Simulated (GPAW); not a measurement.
## Collinear magnetic orders of Fe4 on W4 110 with GPAW

Wanted: the moments of Fe4 on W4 110 and the energy of each order that was tried.

Program: GPAW 26.7.0. Level of theory: PBE; plane waves with GPAW's PAW setups, scalar-relativistic. Results are calculated unless marked as measured.

## Step 1: Starting point

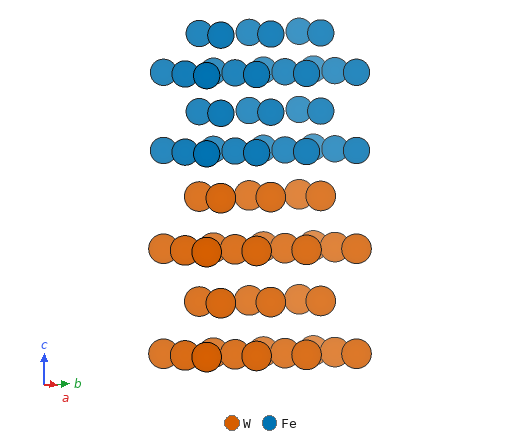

The starting structure, seen from the side, with the c axis up (tungsten orange, iron blue). 2×3×1 cells are drawn. Some periodic images of atoms are drawn too.

The cell holds 8 atoms: 4 W and 4 Fe. Cell: a = 2.741 Å, b = 2.741 Å, c = 25.663 Å, α = 90.0°, β = 90.0°, γ = 109.5°. ideal sites on the substrate's mesh, layer spacings from atomic volumes, unrelaxed, 12 A of vacuum. Vacuum lies along c.

## Step 2: Run 1 (ferro ++++)

The parallel start comes first: it fits the smallest cell, keeps the most symmetry and shows whether parallel moments form.

order1.py reads:

```python
import json
import numpy as np
from ase import Atoms
from ase.parallel import paropen, parprint
from gpaw import GPAW

atoms = Atoms(['W', 'W', 'W', 'W', 'Fe', 'Fe', 'Fe', 'Fe'],
    cell=[[1.5825, -2.237993, 0.0],
         [1.5825, 2.237993, 0.0],
         [0.0, 0.0, 25.6625]],
    scaled_positions=[[0.0, 0.0, 0.233804],
         [0.5, 0.5, 0.321],
         [0.0, 0.0, 0.408196],
         [0.5, 0.5, 0.495393],
         [0.0, 0.0, 0.571449],
         [0.5, 0.5, 0.636364],
         [0.0, 0.0, 0.70128],
         [0.5, 0.5, 0.766196]],
    pbc=True,
    magmoms=[0.0, 0.0, 0.0, 0.0, 2.6, 2.6, 2.6, 2.6])
atoms.calc = GPAW(mode={'name': 'pw', 'ecut': 450},
    xc='PBE',
    kpts={'size': (18, 18, 1), 'gamma': True},
    occupations={'name': 'fermi-dirac', 'width': 0.05},
    convergence={'density': 1e-05, 'energy': 1e-05},
    maxiter=250,
    mixer={'name': 'pulay', 'beta': 0.03, 'nmaxold': 8, 'weight': 100},
    symmetry={'tolerance': 1e-4},
    txt='order1.txt')
e = atoms.get_potential_energy(force_consistent=True)
res = {'free_energy': e, 'energy_sigma0': atoms.get_potential_energy(), 'fermi_energy': atoms.calc.get_fermi_level()}
res['moments'] = atoms.get_magnetic_moments().tolist()
res['total'] = atoms.get_magnetic_moment()
parprint('site moments (muB):', np.round(res['moments'], 3))
parprint(f"total moment: {res['total']:.3f} muB")
parprint(f'free energy: {e:.6f} eV')
atoms.calc.write('order1.gpw')
with paropen('results.json', 'w') as f:
    json.dump(res, f)
```

On the command line:

```sh
> OMP_NUM_THREADS=1 mpirun -n 4 gpaw python order1.py > order1.log
```

Numbers of over 12 decimals in the logs are rounded to 6 here.

The program printed:

```text
site moments (muB): [ 2.000e-03 -0.000e+00 -5.000e-03 -8.900e-02  2.096e+00  2.374e+00
  2.336e+00  2.750e+00]
total moment: 9.490 muB
free energy: -78.817896 eV

--- order1.txt ---
Input parameters:
  mode=PW(ecut=450),
  convergence={'density': 1e-05, 'energy': 1e-05},
  kpts=MonkhorstPack(size=(18, 18, 1), gamma=True),
  maxiter=250,
  mixer=Pulay(name='pulay', nmaxold=8, beta=0.03, weight=100, sigma=0.015, g_ss=None),
  occupations=Occupations(name='fermi-dirac', width=0.05),
  symmetry=Symmetry(tolerance=0.0001),
  xc=XC(name='PBE')

Diagonalizing LCAO Hamiltonian
Converting LCAO to pw mode

           Fe

       Fe

           Fe

       Fe

           W

       W

           W

       W

Atoms  # Å, Bohr magnetons
|   | symbol |        x |        y |         z |    initial magnetic moments |
|---|--------|----------|----------|-----------|-----------------------------|
| 0 |      W | 0.000000 | 0.000000 |  5.999995 | ( 0.0000,  0.0000,  0.0000) |
| 1 |      W | 1.582500 | 0.000000 |  8.237663 | ( 0.0000,  0.0000,  0.0000) |
| 2 |      W | 0.000000 | 0.000000 | 10.475330 | ( 0.0000,  0.0000,  0.0000) |
| 3 |      W | 1.582500 | 0.000000 | 12.713023 | ( 0.0000,  0.0000,  0.0000) |
| 4 |     Fe | 0.000000 | 0.000000 | 14.664810 | ( 0.0000,  0.0000,  2.6000) |
| 5 |     Fe | 1.582500 | 0.000000 | 16.330691 | ( 0.0000,  0.0000,  2.6000) |
| 6 |     Fe | 0.000000 | 0.000000 | 17.996598 | ( 0.0000,  0.0000,  2.6000) |
| 7 |     Fe | 1.582500 | 0.000000 | 19.662505 | ( 0.0000,  0.0000,  2.6000) |

Unit cell  # Å
| periodic |        x |         y |         z |   lengths |     angles |
|----------|----------|-----------|-----------|-----------|------------|
|      yes | 1.582500 | -2.237993 |  0.000000 |  2.740970 |  90.000000 |
|      yes | 1.582500 |  2.237993 |  0.000000 |  2.740970 |  90.000000 |
|      yes | 0.000000 |  0.000000 | 25.662500 | 25.662500 | 109.471222 |

Number of symmetries: 4

BZ-sampling:
  Number of BZ points: 324
  Number of IBZ points: 91

  Monkhorst-Pack size: [18, 18, 1]
  Monkhorst-Pack shift: [0.027778, 0.027778, 0.0]

K-points  # in reciprocal-cell coordinates
|     |                                coordinates |     weight |
|-----|--------------------------------------------|------------|
|   0 | ( -0.00000000,  -0.00000000,   0.00000000) | 0.00308642 |
|   1 | (  0.05555556,  -0.05555556,   0.00000000) | 0.00617284 |
|   2 | (  0.05555556,  -0.00000000,   0.00000000) | 0.01234568 |
|   3 | (  0.05555556,   0.05555556,   0.00000000) | 0.00617284 |
|   4 | (  0.11111111,  -0.11111111,   0.00000000) | 0.00617284 |
|   5 | (  0.11111111,  -0.05555556,   0.00000000) | 0.01234568 |
|   6 | (  0.11111111,  -0.00000000,   0.00000000) | 0.01234568 |
|   7 | (  0.11111111,   0.05555556,   0.00000000) | 0.01234568 |
|   8 | (  0.11111111,   0.11111111,   0.00000000) | 0.00617284 |
|   9 | (  0.16666667,  -0.16666667,   0.00000000) | 0.00617284 |
| ... |                                            |            |
|  90 | (  0.50000000,   0.50000000,   0.00000000) | 0.00308642 |

Plane wave coefficients: 3996
Cutoff: 450.000000 eV

Spin-components: 2 (collinear spins)
Bands:           64
Projectors:      48
Spin-degeneracy: 1
Datatype:        complex128

Parallelization:
  kpt:    4
  domain: 1
  band:   1

Density:
  Valence electrons: 88.0
  Components: 2
  Grid points: [ 14  14 126]
  Charge: 0.0  # |e|

Potential:
  Grid points: [ 14  14 126]

species:
  W:
    name:    Tungsten
    Z:       74.0
    valence: 14
    core:    60
    charge:  0.0  # [|e|]
    compensation charges:
      type: gauss
      rc: 0.40  # [Å]
      lmax: 2
    cutoffs:
      filter: 2.36  # [Å]
      core: 3.02  # [Å]
    projectors
    | kind |    occ | energy [eV] | rcut [Å] |
    |------|--------|-------------|----------|
    |   5s |  2.000 |     -78.830 |    1.344 |
    |   6s |  2.000 |      -5.697 |    1.344 |
    |   5p |  6.000 |     -43.233 |    1.355 |
    |   6p |  0.000 |      -1.367 |    1.355 |
    |   5d |  4.000 |      -4.494 |    1.228 |
    |    d |        |      22.717 |    1.228 |

    Using partial waves for W as LCAO basis

  Fe:
    name:    Iron
    Z:       26.0
    valence: 8
    core:    18
    charge:  0.0  # [|e|]
    compensation charges:
      type: gauss
      rc: 0.33  # [Å]
      lmax: 2
    cutoffs:
      filter: 2.06  # [Å]
      core: 2.67  # [Å]
    projectors
    | kind |    occ | energy [eV] | rcut [Å] |
    |------|--------|-------------|----------|
    |   4s |  2.000 |      -5.291 |    1.164 |
    |   4p |  0.000 |      -1.326 |    1.058 |
    |   3d |  6.000 |      -7.505 |    1.058 |
    |    s |        |      21.920 |    1.164 |
    |    p |        |      25.885 |    1.058 |
    |    d |        |      19.706 |    1.058 |

    Using partial waves for Fe as LCAO basis

Reference energy: -1893564.505020  # eV

eigensolver:
  PPCG
  Converge bands: occupied
  niter=2

density mixing:
  Pulay-Mixer
  Linear mixing parameters: 0.03
  Old densities: 8
  Fourier metric: weight=100, sigma=0.015

occupation numbers:
  Fermi-Dirac:
    width: 0.0500  # eV

poisson solver:
  ecut: 3600.000000  # eV

xc functional:
  name: PBE with 2 nearest neighbor stencil

convergence criteria:
- Maximum integral of absolute [dens]ity change: 1e-05 electrons / valence electron
- Maximum [total energy] change in last 3 cyles: 1e-05 eV / valence electron
- Maximum integral of absolute [eigenst]ate change: 4e-08 eV^2 / valence electron
maximum number of iterations: 250

SCF iterations
|iter     |      energy | eigst |  dens |  magmom |
|---------|-------------|-------|-------|---------|
|iter:   1|       0s |  -87.557089 | +0.23 |       | +10.4148|
|iter:   2|      20s | -211.266378 | +0.43 | -0.74 | +10.2946|
|iter:   3|      41s |  -81.946258 | -0.64 | -0.30 | +10.2600|
|iter:   4|      60s |  -79.964233 | -1.97 | -0.98 | +10.2439|
|iter:   5|      80s |  -79.785273 | -3.03 | -1.10 | +10.2355|
|iter:   6|     100s |  -79.414076 | -2.76 | -1.11 | +10.2028|
|iter:   7|     119s |  -78.772557 | -1.72 | -1.15 | +10.0825|
|iter:   8|     139s |  -78.635518 | -1.96 | -1.28 |  +9.9795|
|iter:   9|     159s |  -78.602319 | -2.59 | -1.38 |  +9.9198|
|iter:  10|     179s |  -78.674400 | -2.25 | -1.45 |  +9.7640|
[... 33 iterations left out ...]
|iter:  44|     803s |  -78.792412c| -7.91c| -4.30 |  +9.4877|
|iter:  45|     812s |  -78.792411c| -7.89c| -4.37 |  +9.4879|
|iter:  46|     821s |  -78.792411c| -7.98c| -4.46 |  +9.4882|
|iter:  47|     830s |  -78.792410c| -7.93c| -4.54 |  +9.4885|
|iter:  48|     840s |  -78.792410c| -8.22c| -4.66 |  +9.4886|
|iter:  49|     849s |  -78.792411c| -8.53c| -4.68 |  +9.4887|
|iter:  50|     858s |  -78.792411c| -7.98c| -4.72 |  +9.4892|
|iter:  51|     867s |  -78.792412c| -8.35c| -4.90 |  +9.4895|
|iter:  52|     876s |  -78.792412c| -8.74c| -5.00 |  +9.4896|
|iter:  53|     885s |  -78.792412c| -9.12c| -5.02c|  +9.4896|

Converged in 53 steps
Energy contributions relative to reference atoms: (reference = -1893564.505020)

Energy contributions:
  Kinetic:          55.326408
  Coulomb:         -56.413306
  Zero:              0.543417
  External:          0.000000
  Xc:              -78.223447
  Entropy:          -0.050968
  Spinorbit:         0.000000
  ----------------------------
  Free energy:     -78.817896
  Extrapolated:    -78.792412

dipole moment: (-39.098470, -0.000000, 0.089349)  # |e|*Ang

Total magnetic moment: (0.000000, 0.000000, 9.489627)

Local magnetic moments
|        x |        y |         z |
|----------|----------|-----------|
| 0.000000 | 0.000000 |  0.002421 |  # W    0
| 0.000000 | 0.000000 | -0.000148 |  # W    1
| 0.000000 | 0.000000 | -0.004750 |  # W    2
| 0.000000 | 0.000000 | -0.089108 |  # W    3
| 0.000000 | 0.000000 |  2.095983 |  # Fe   4
| 0.000000 | 0.000000 |  2.373698 |  # Fe   5
| 0.000000 | 0.000000 |  2.336449 |  # Fe   6
| 0.000000 | 0.000000 |  2.750053 |  # Fe   7

Fermi level: 5.979
Eigenvalues  # (at kpt = [-0.000, -0.000, 0.000])
| band index |      eig [eV] | occ [0-1] |      eig [eV] | occ [0-1] |
|------------|---------------|-----------|---------------|-----------|
|          0 |       -68.001 |     1.000 |       -68.001 |     1.000 |
|        ... |               |           |               |           |
|         37 |         4.268 |     1.000 |         5.778 |     0.982 |
|         38 |         4.365 |     1.000 |         5.871 |     0.897 |
|         39 |         4.414 |     1.000 |         5.960 |     0.595 |
|         40 |         4.470 |     1.000 |         6.202 |     0.011 |
|         41 |         4.504 |     1.000 |         6.439 |     0.000 |
|         42 |         4.623 |     1.000 |         6.637 |     0.000 |
|         43 |         4.632 |     1.000 |         6.664 |     0.000 |
|         44 |         4.720 |     1.000 |         6.702 |     0.000 |
|         45 |         4.736 |     1.000 |         6.963 |     0.000 |
|         46 |         4.885 |     1.000 |         6.989 |     0.000 |
|         47 |         4.941 |     1.000 |         7.093 |     0.000 |
|         48 |         5.334 |     1.000 |         7.265 |     0.000 |
|         49 |         5.416 |     1.000 |         7.299 |     0.000 |
|         50 |         5.983 |     0.480 |         7.315 |     0.000 |
|         51 |         6.301 |     0.002 |         7.666 |     0.000 |
|         52 |         6.538 |     0.000 |         7.744 |     0.000 |
|        ... |               |           |               |           |
|         63 |         9.160 |     0.000 |         9.355 |     0.000 |

No gap
No difference between direct/indirect transitions
```

It took 15 min on 4 MPI ranks of Arm Neoverse V1, shared host; peak memory 1.7 GiB; 61 min of CPU time.

Spin moment in the augmentation sphere by atom:

| atom | spin moment in the augmentation sphere (μB) |
| --- | --- |
| W1 | 0.00 |
| W2 | 0.00 |
| W3 | 0.00 |
| W4 | -0.09 |
| Fe5 | 2.10 |
| Fe6 | 2.37 |
| Fe7 | 2.34 |
| Fe8 | 2.75 |

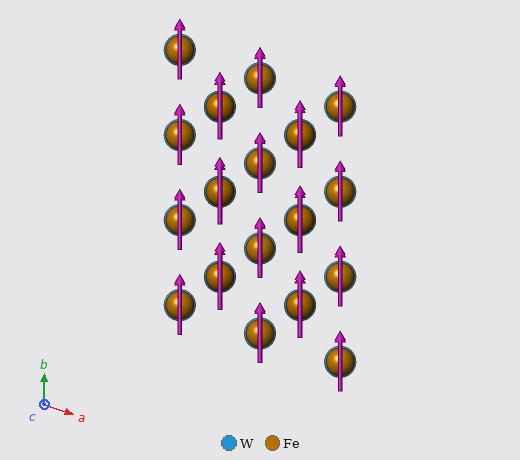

Spin moment in the augmentation sphere as arrows, the longest 2.75 μB. Up and down stand for the sign. Arrows give size and sign along the axis of quantisation, drawn up and down the page. 2×3×1 cells are drawn. Some periodic images of atoms are drawn too.

This step gave:

| Property | Result |
| --- | --- |
| magnetization | 9.490 μB |
| final state | ferromagnetic |

After 53 cycles the largest moment stands at 2.75 μB.

(Part 1 of 2 ends here.)

[Logs and program files are shortened in this print: banners, set-up blocks, solver, clock and traceback lines can be left out without a mark of their own.]

[Logs are printed without paths, hosts, clocks, repeated set-up lines and the standing remarks that a program may print on its own settings, such as how far it seeks lower states.]

[Hosts, paths, dates, database ids (printed as entryN), source tags and the programs' standing remarks are cut or masked in the printed files.]

[Where a cell is said to come from a database of computed structures, the database is the Materials Project.]
